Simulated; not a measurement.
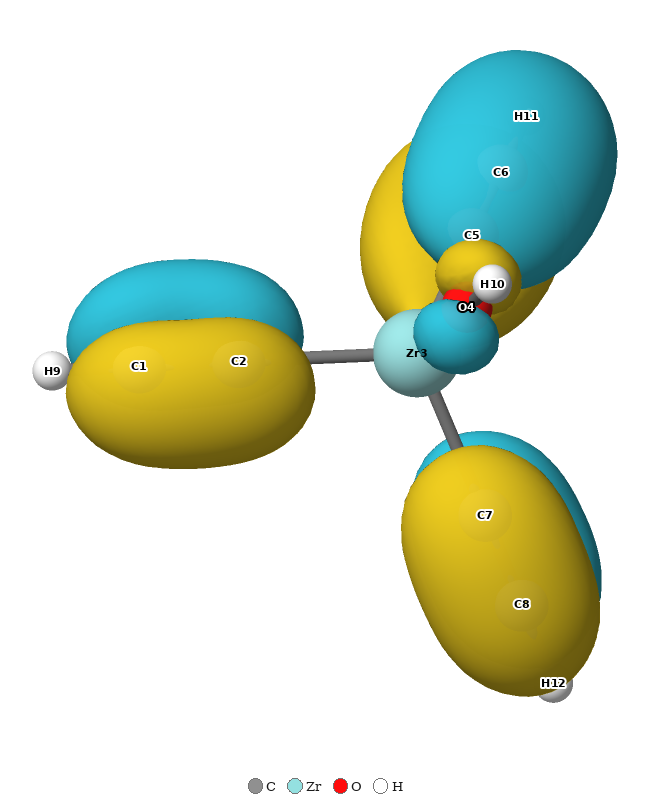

Figure. C6H4OZr (SMILES C#[C][Zr]([OH])([C]#C)[C]#C). The HOMO−1 at ±0.06 Å⁻³ᐟ² (yellow and cyan are the two phases), seen at a tilt.

Geometry: PBE0-D4/def2-TZVP; core potentials replace the inner electrons of Zr.

Computed with an electronic-structure code, RKS PBE0-D4/def2-TZVPP.

Input

```
crystal:
  periodic: [false, false, false]
  atoms:
    - {symbol: C, position_ang: [0.040002, 1.296324, 3.012560]}
    - {symbol: C, position_ang: [0.175268, 0.913259, 1.866353]}
    - {symbol: Zr, position_ang: [0.358326, 0.185357, -0.185161]}
    - {symbol: O, position_ang: [1.878781, 0.970455, -0.973905]}
    - {symbol: C, position_ang: [-1.405374, 0.748739, -1.344384]}
    - {symbol: C, position_ang: [-2.410326, 1.039289, -1.964423]}
    - {symbol: C, position_ang: [0.602844, -1.985336, -0.195063]}
    - {symbol: C, position_ang: [0.701400, -3.197342, -0.183431]}
    - {symbol: H, position_ang: [-0.081151, 1.630793, 4.018819]}
    - {symbol: H, position_ang: [2.648865, 1.366976, -1.372805]}
    - {symbol: H, position_ang: [-3.293970, 1.292732, -2.506667]}
    - {symbol: H, position_ang: [0.785336, -4.261256, -0.171884]}
basis:
  gaussian: {orbitals: def2-TZVPP}
hamiltonian: {xc: pbe0, dispersion: d4}
output: {orbitals: {seedname: orbitals}}
```

Launched as:

```sh
dft run in.yaml --threads 2 --pin off --events-out ev --progress --plain --max-ram 32768MiB --backend cuda --devices 0, --max-vram 18GiB
```

### Where does this orbital lie, and at what energy?

By Hirshfeld shares it lies mainly on C6 (about 25 %), C5 (about 25 %), C1 (about 10 %), C8 (about 10 %), C2 (about 10 %) and C7 (about 10 %). It is one of a degenerate set, so its orientation is arbitrary. Its energy is −8.07 eV.

The PBE0-D4/def2-TZVPP single point behind this (12 atoms in its input) took 11 s of wall time on one NVIDIA H100 GPU, with 2 threads of AMD EPYC 7R13. The host and GPU were shared with other jobs. The program was a development build.
